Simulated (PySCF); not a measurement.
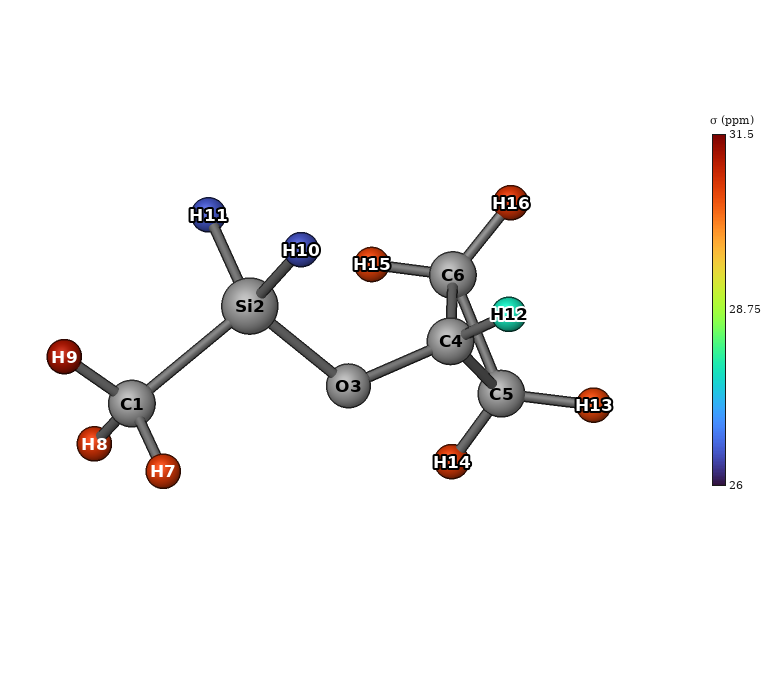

Atoms are coloured by their isotropic NMR shieldings (H only, the others grey). The computed structure is the end point of a PBE0-D3(BJ)/def2-SVP optimisation. No frequency run is at hand to confirm it as a minimum. Level of theory: GIAO PBE0/pcSseg-1 NMR shielding, non-relativistic, IEF-PCM acetone (PySCF 2.14.0).

Which H atom is the most shielded (lowest chemical shift)?

Answer. H9 (31.17 ppm).

Which H atom is the least shielded (highest chemical shift)?

Answer. H10 (26.48 ppm).

How wide is the range of H shifts?

Answer. 4.69 ppm.

List the isotropic NMR shieldings of the H atoms.

| atom | σ (ppm) |
| --- | --- |
| H7 | 30.72 |
| H8 | 30.78 |
| H9 | 31.17 |
| H10 | 26.48 |
| H11 | 26.52 |
| H12 | 27.81 |
| H13 | 30.60 |
| H14 | 30.70 |
| H15 | 30.62 |
| H16 | 30.75 |

Time and hardware: the PBE0/pcSseg-1 NMR shielding run behind this (16 atoms in its input) needed 46 s of wall time on one thread (processor not recorded).
